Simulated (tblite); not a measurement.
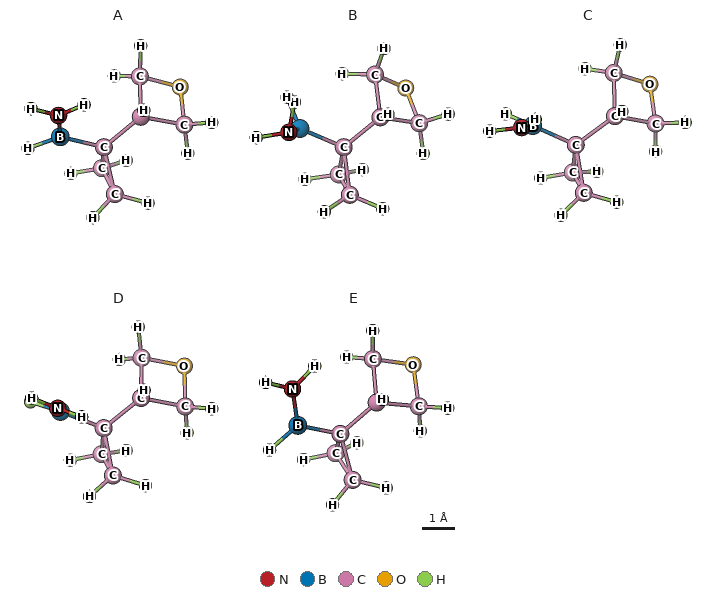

5 geometries from one relaxation of C6H12BNO, in shuffled order. A ball-and-stick model, seen at a tilt.

Theory: GFN2-xTB geometry optimisation, gas phase (tblite 0.8.0). 

**Order the frames from highest to lowest energy.**

B, C, D, A, E. They are steps 0, 19, 86, 150, 207, at +50.4 kcal/mol, +17.1 kcal/mol, +2.18 kcal/mol, +1.39 kcal/mol relative to the last. An H atom moves most after the best rigid fit: 2.39 Å. Largest moves by element: H 2.39 Å, N 0.93 Å, B 0.54 Å, O 0.51 Å, C 0.28 Å. Near-neighbour distances that change, for instance: B–N 1.539 → 1.381 Å, C–H 1.146 → 1.093 Å, C–C 1.488 → 1.539 Å, H–N 1.051 → 1.006 Å. Bond angles that change, for instance: B–N–H 106.0° → 124.0°, B–N–H 108.2° → 123.5°, H–C–H 116.8° → 109.5°. After 207 geometry steps the energy has fallen by 50.4 kcal/mol.

Timing: the GFN2-xTB geometry optimisation behind this (21 atoms in its input) took 2.6 s on one thread of Arm Neoverse N1, with a peak memory of 0.18 GiB. The host was shared with other jobs.
